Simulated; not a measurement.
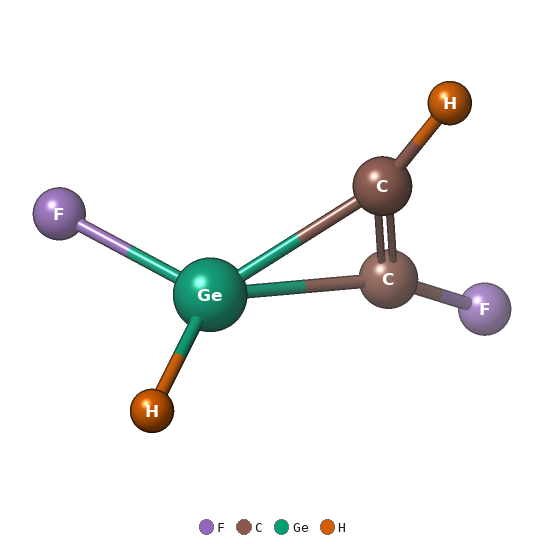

Atoms fade into the background with distance from the viewer. The computed structure is the end point of a PBE-D4/def2-SVP optimisation. No frequency run is at hand to confirm it as a minimum.

### Which symmetry elements does this geometry have?

It has no symmetry element but the identity, so the point group is C1. The group has 1 operation. The geometry is chiral, and symmetry allows a dipole moment.

Run time: the run behind this (7 atoms in its input) needed 6.5 s of wall time on 4 threads of Arm Neoverse V2. The host was shared, so the time is rough. The program was a development build.
